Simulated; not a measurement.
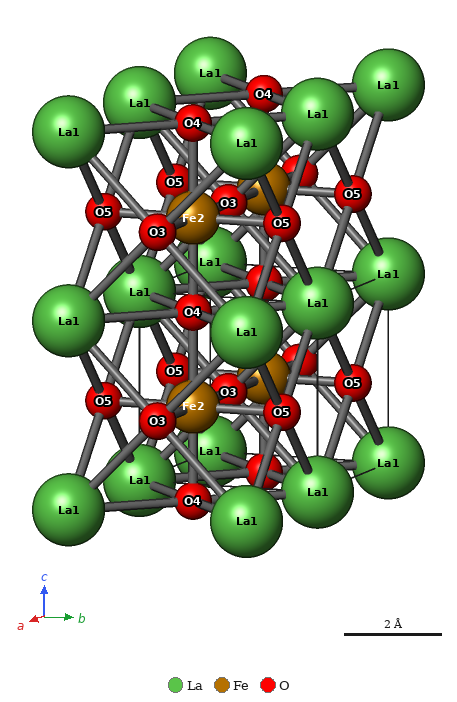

**Figure 1.** The structure (ball-and-stick view of the cell of the calculation, repeated 2 × 1 × 2, seen slightly off an axis; atoms are numbered from 1 in the order of the input). An atom can appear more than once, as a periodic image.

# Single-point calculation of LaFeO3

The run: single-point calculation of LaFeO3 (Pm-3m, 5 atoms in the cell). Method and program: DFT PBE+U, scalar-relativistic, plane waves, PAW, Ueff = 5.3 eV on Fe d, spin-polarised.

The structure was built on a prototype by a generator; it need not be a known phase. It belongs to a series of runs on one base structure; here: band edges sought over the zone. Figures and captions count atoms from 1; the log counts them from 0 in places.

The input
```yaml
crystal:
  lattice:
    - [3.9672931446, 0.0, 0.0]
    - [0.0, 3.9672931446, 0.0]
    - [0.0, 0.0, 3.9672931446]
  atoms:
    - { symbol: La, position: [0.0, 0.0, 0.0] }
    - { symbol: Fe, position: [0.5, 0.5, 0.5], spin: 4.39 }
    - { symbol: O, position: [0.0, 0.5, 0.5], spin: 0.21 }
    - { symbol: O, position: [0.5, 0.5, 0.0], spin: 0.21 }
    - { symbol: O, position: [0.5, 0.0, 0.5], spin: 0.21 }
basis:
  ecutwfc: 420
  xc_grid: 2
kpoints:
  mp_grid: { grid: [6, 6, 6] }
  band_path: { path: [VBM, CBM], npoints: 2 }
hamiltonian:
  xc: pbe
  hubbard: { sites: [{ species: Fe, l: d, u_eff: 5.3 }] }
scf:
  occupations: { method: gaussian, width: 0.02 }
  lower_state_search: "off"
output:
  forces: true
  stress: true
  eigenvalues: true
  populations: true
magnetization:
  spin_polarized: true
checkpoint:
  read: start.run
  write: ck
  compress: false
  write_wavefunctions: false
  write_every: 100000
```

Machine: 8 threads of Arm Neoverse V2, 24 GiB of memory available, shared host.

Command:
```bash
dft run input.yaml --threads 8 --pin off --max-ram 14336MiB --backend cpu --events-out ev --progress --plain --runs-dir out
```

Log
```
La: projections on atomic orbitals take those of the free atom [Kr 4d10] 4f0 5s2 5p6 5d1 6s2, of charge +0.00 (hamiltonian.pseudopotentials.projection_atoms); the dataset's partial waves leave at most 1.9e-5 of an orbital's norm unspanned inside its sphere
Fe: projections on atomic orbitals take those of the free atom [Ne] 3s2 3p6 3d6 4s2, of charge +0.00 (hamiltonian.pseudopotentials.projection_atoms); the dataset's partial waves leave at most 1.1e-6 of an orbital's norm unspanned inside its sphere
O: projections on atomic orbitals take those of the free atom [He] 2s2 2p4, of charge +0.00 (hamiltonian.pseudopotentials.projection_atoms); the dataset's partial waves leave at most 1.9e-8 of an orbital's norm unspanned inside its sphere
Engine: dft, aarch64-unknown-linux-gnu
Pseudopotentials: kind: paw
Pseudopotential: La, paw, valence charge 11, recommended cutoff 420 eV (normal), La.paw
Pseudopotential: Fe, paw, valence charge 16, recommended cutoff 420 eV (normal), Fe.paw
Pseudopotential: O, paw, valence charge 6, recommended cutoff 420 eV (normal), O.paw
Functional definition: PBE
  parameter kappa = 0.804
  parameter beta = 0.06672455060314922
  exchange = pbe_x(kappa = kappa, mu = beta*pi^2/3)
  correlation = pbe_c(beta = beta)
Crystal: 5 atoms, lattice volume = 62.443 Å³
Basis set: ecut = 420 eV, 1213 PW (Γ), exchange–correlation on 54×54×54 points (8 copies of the dense FFT grid, shifted against one another)
Bands: 31, of which v1, the nominal top of the filled ones, is band 23 counted from 1 (22 counted from 0)
Symmetry: 48 space group operations
Space group: Pm-3m (ITA 221), of the structure as read, at distance tolerance 4.0e-5 Å
Magnetic group: BNS 221.92 (UNI 1594), of the structure as read, at distance tolerance 4.0e-5 Å
k-points: 20 of 216
Non-local potential: La, projectors of the file, l = 0: 3, l = 1: 2, l = 2: 2, l = 3: 3
Non-local potential: Fe, projectors of the file, l = 0: 3, l = 1: 2, l = 2: 3, l = 3: 1
Non-local potential: O, projectors of the file, l = 0: 2, l = 1: 2, l = 2: 1
PAW form: soft (Blöchl's): semilocal exchange-correlation on the pseudo side does not see the compensation charge
PAW one-centre angular grid: La, 590 points (default); XC on 64 Gauss nodes
PAW one-centre angular grid: Fe, 590 points (default); XC on 64 Gauss nodes
PAW one-centre angular grid: O, 110 points (default); XC on 64 Gauss nodes
Initial density: read from a saved state, or passed on in memory by an earlier SCF of this step, an earlier step, the calling program or the single point that the run made first
Starting moments: Σ|m| = 5.02 μB on 4 of 5 sites; this step starts from the density that it was given
Initial wavefunctions: pseudopotential atomic-orbital guess
Functional: x = pbe(κ = 0.804, μ = 0.2195149727645171), c = pbe(β = 0.06672455060314922)
iter 1 solved again at ethr=6.41e-8 eV; its pass at ethr=3.10e-3 eV (dr2=2.89e-5 eV) is discarded
SCF iter   1: F=—  HF=-12434.596171 eV  |F-HF|=—  |Δ(HF+E_count)|=         —  Δρ=5.85e-7 (↑2.19e-7 ↓5.85e-7)  dr2=3.07e-10  dr2_m=2.98e-11  M=5.000 μB ∫|m|=5.008 μB  β_m=0.30  ethr=6.41e-8  ⟨swp⟩=3.0  Hψ=8130  notcnv=0
eigensolver tolerance schedule: the retry pair's looser diagonalisation over-reported the residual by 93989.57 of it (diagonalisation noise at an unbounded share of the residual, at the tolerance the schedule requests for it); recorded, not acted on — ethr = c·dr2/N_el stays at c = 1.0e-1
preconditioner: auto → Resta (q_TF=auto, 2.583 Å⁻¹)  ε∞=7.4  [insulator: Δε(μ)=0.623 eV  Ē_g=10.947 eV  σ=0.020 eV  W_gap=1.00  n_scr=18 (ndim 8)  ℏωp=27.8 eV  f_vac=0.000  D(μ)=0.00/eV (n_scr^D=0)  ε∞_Penn≈7.4]
spin=Collinear: Resta preconditioning applied to the charge; magnetization (m = ρ↑ − ρ↓) channel mixes plain (no charge-response kernel on spin).
SCF iter   2: F=-12434.596171 eV  HF=-12434.596171 eV  |F-HF|=1.16e-10  |Δ(HF+E_count)|=   1.90e-9  Δρ=3.73e-7 (↑1.75e-7 ↓3.73e-7)  dr2=1.52e-10  dr2_m=7.63e-12  M=5.000 μB ∫|m|=5.008 μB  ethr=1.00e-12  ⟨swp⟩=4.2  Hψ=3777  notcnv=0
SCF 1 converged in 2 iterations: F = -12434.596171 eV  dr2 = 1.52e-10
  greatest PAW one-centre occupation: 1.002 electrons in one spin orbital (limit 2), on the Fe atom at site 1 (counted from 0), in its partial waves of l = 1
NSCF: frozen V_eff on 20 k-points
NSCF: frozen V_eff on 20 k-points
NSCF: frozen V_eff on 20 k-points
NSCF: frozen V_eff on 20 k-points
NSCF: frozen V_eff on 4 k-points
NSCF: frozen V_eff on 6 k-points
NSCF: frozen V_eff on 6 k-points
NSCF: frozen V_eff on 6 k-points
NSCF: frozen V_eff on 6 k-points
NSCF: frozen V_eff on 3 k-points
NSCF: frozen V_eff on 3 k-points
SCF converged after 2 iterations
Magnetization: 5.0000 μB (25.0000 up, 20.0000 down)
Absolute magnetization: 5.0092 μB (∫|ρ↑−ρ↓|, with the PAW one-centre terms)
Spin contamination: 0.0048 ħ² per cell (⟨S²⟩ above its minimum at these occupations)
Per-site moments (μB) at R_I (Å): [(0.00044535323980035525, 1.1571862027693944), (3.992902468157957, 0.8182542110737501), (0.19254515454883173, 0.8182542110737501), (0.19254515454883214, 0.8182542110737501), (0.19254515454883275, 0.8182542110737501)]
Free energy (F): -12434.596171 eV
Harris-Foulkes:  -12434.596171 eV  (|F-HF|=1.16e-10)
Internal energy: -12434.596171 eV  (E = F + TS)
E sigma→0 (E₀):  -12434.596171 eV
Fermi energy:    13.385464 eV
--- Per-component energies (eV) ---
  E_band       = -308.012839
  E_kinetic    = 1048.733549
  E_local      = -4156.322948  (includes V_loc(G=0)·N_el)
  E_nonlocal   = 465.116966
  E_hartree    = 1695.314894
  E_xc         = -476.091782
  E_vxc        = -578.507549  (∫ρ·V_xc dr)
  E_hubbard    = 1.703702  (on-site DFT+U / exact-exchange correction)
  E_vhub       = -11.826614  (the Hubbard potential's part of the band-sum identity)
  E_paw        = -7256.195967  (= ΣΔE_a)
  E_vpaw       = -465.844468  (= ΣTr[D̂ρ^β])
  E_aug_tail   = 0.008130  (compensation charges beyond the density's cutoff)
  E_ewald      = -3756.862716
  E_smearing   = -0.000000  (= −TS)
  E_closure    = 0.000000  (closes the sum)
  Σ components = -12434.596171   (vs F -12434.596171, Δ=0.00e0)
--- Forces (eV/Å), atoms counted from 1 ---
  atom   1  La     0.00000000    -0.00000000     0.00000000
  atom   2  Fe    -0.00000000     0.00000000    -0.00000000
  atom   3  O     -0.00000000    -0.00000000    -0.00000000
  atom   4  O     -0.00000000     0.00000000    -0.00000000
  atom   5  O      0.00000000    -0.00000000    -0.00000000
  max |Σ_I F_I| component: 8.52e-29 eV/Å
--- Stress (GPa, compression-positive) ---
        0.002060       0.000000       0.000000
        0.000000       0.002060       0.000000
        0.000000       0.000000       0.002060
  P = ⅓ Tr σ = 0.0021 GPa (0.021 kbar)
--- Band table (eV; the first three rows and the last of 40) ---
  k-point 0 ↑: bands = ["-79.3876", "-45.3444", "-45.3444", "-45.3444", "-19.7262", "-6.2019", "-5.1810", "-5.1810", "-3.2264", "-3.2264", "-3.2264", "4.7083", "4.7083", "4.7083", "6.1458", "6.1458", "7.7180", "7.7180", "7.7180", "9.9601", "9.9601", "9.9601", "10.9551", "10.9551", "10.9551", "14.5238", "14.5238", "15.0896", "15.2531", "15.2531", "15.2531"]
  k-point 1 ↑: bands = ["-79.3876", "-45.3446", "-45.3444", "-45.3444", "-19.7147", "-6.2669", "-5.2429", "-5.1733", "-3.2080", "-3.2080", "-3.0038", "4.6466", "4.6466", "4.7102", "5.2576", "6.1502", "7.7022", "7.7022", "8.3786", "9.6648", "9.9422", "9.9422", "10.7266", "10.8710", "10.8710", "14.7295", "14.8275", "15.0797", "15.2254", "15.2254", "15.3678"]
  k-point 2 ↑: bands = ["-79.3876", "-45.3451", "-45.3443", "-45.3443", "-19.6916", "-6.4780", "-5.1801", "-5.1578", "-3.1704", "-3.1704", "-2.6507", "4.1529", "4.5335", "4.5335", "4.7141", "6.1596", "7.6068", "7.6068", "8.8593", "9.1830", "10.0506", "10.0506", "10.5222", "10.6525", "10.6525", "14.8618", "15.0446", "15.0607", "15.1762", "15.1762", "15.3294"]
  k-point 19 ↓: bands = ["-74.2698", "-40.3519", "-40.3519", "-40.3519", "-19.6051", "-4.7557", "-4.7557", "-4.7557", "-3.6060", "-3.6060", "-3.6060", "5.8198", "8.2610", "8.2610", "8.6925", "8.6925", "8.6925", "11.4141", "11.4141", "11.4141", "14.8709", "14.8709", "14.8709", "15.1865", "15.3513", "15.3513", "15.3513", "15.3872", "15.3872", "15.3872", "16.2700"]
Occupation matrices written to [file]
--- Löwdin populations: 5 sites ---
  site symbol       q [e]    m [muB]
     0     La     10.0366     0.0071
     1     Fe     14.2803     4.1495
     2      O      6.8300     0.2715
     3      O      6.8300     0.2715
     4      O      6.8300     0.2715
  spilling = 0.004292 (of n_electrons = 45.000000)
```

File populations.tsv
```
# site	symbol	l	j	q_up	q_dn
# orbitals = lowdin
# n_electrons = 45.000000
# spilling = 0.004292
# projection_atom_La: [Kr 4d10] 4f0 5s2 5p6 5d1 6s2
# projection_atom_Fe: [Ne] 3s2 3p6 3d6 4s2
# projection_atom_O: [He] 2s2 2p4
0	La	0_5S	-	0.972482	0.972044
0	La	0_6S	-	0.184340	0.182096
0	La	1_5P	-	2.982547	2.981531
0	La	2_5D	-	0.752192	0.749478
0	La	3_4F	-	0.130336	0.129599
1	Fe	0_3S	-	0.989886	0.990563
1	Fe	0_4S	-	0.243714	0.219084
1	Fe	1_3P	-	2.997654	2.997159
1	Fe	2_3D	-	4.983640	0.858567
2	O	0_2S	-	0.907196	0.879779
2	O	1_2P	-	2.643558	2.399452
3	O	0_2S	-	0.907196	0.879779
3	O	1_2P	-	2.643558	2.399452
4	O	0_2S	-	0.907196	0.879779
4	O	1_2P	-	2.643558	2.399452
```

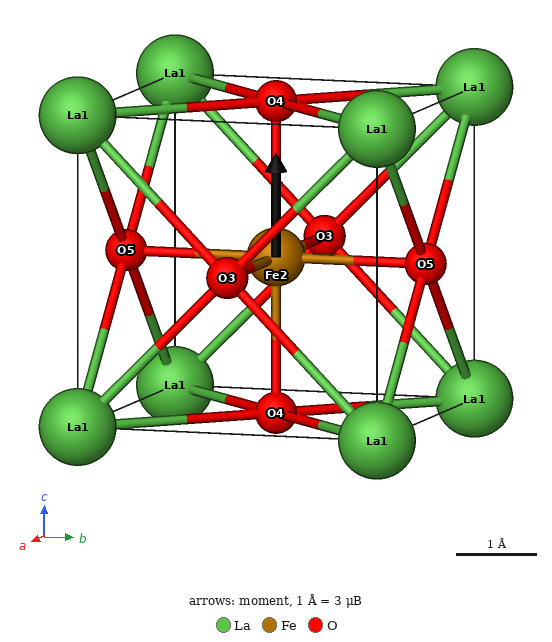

**Figure 2.** Magnetic moments of the sites as black arrows (ball-and-stick view of the cell of the calculation, seen slightly off an axis; atoms are numbered from 1 in the order of the input); small moments hardly show. The run is collinear, so the axis drawn is arbitrary. Site moments: Fe2 (3.99 μB); all 3 O atoms (0.19 μB). They are counted near the atoms and needn't add up to the moment of the cell.

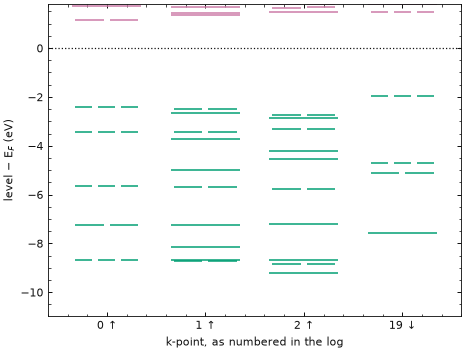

**Figure 3.** Kohn–Sham levels near the Fermi level (dotted) at the few k-points that the log prints; levels within 0.02 eV of each other stand side by side. Among these points the highest filled and lowest empty levels are 3.11 eV apart; the gap on the full mesh, 0.62 eV, has an edge at a point that isn't printed.

Results in brief

```json
{"quantity": "outcome", "value": "converged"}
{"quantity": "space group (tolerance 0.01 Å)", "value": "Pm-3m (221)"}
{"quantity": "electrons treated", "value": "45"}
{"quantity": "free energy", "value": "−12434.5962 eV"}
{"quantity": "Fermi energy", "value": "13.385 eV"}
{"quantity": "gap on the k-point mesh", "value": "0.62 eV"}
{"quantity": "gap on the band path", "value": "0.62 eV"}
{"quantity": "net moment of the cell", "value": "5.00 μB"}
{"quantity": "integrated absolute moment", "value": "5.01 μB"}
{"quantity": "pressure", "value": "0.00 GPa"}
{"quantity": "largest force (length of the vector)", "value": "under 0.001 eV/Å"}
{"quantity": "wall time", "value": "2.6 s (CPU time 16 s)"}
{"quantity": "peak memory", "value": "0.51 GiB"}
```

The electronic state found may not be the lowest one. Warnings of the run: the state was not tested for a lower one.
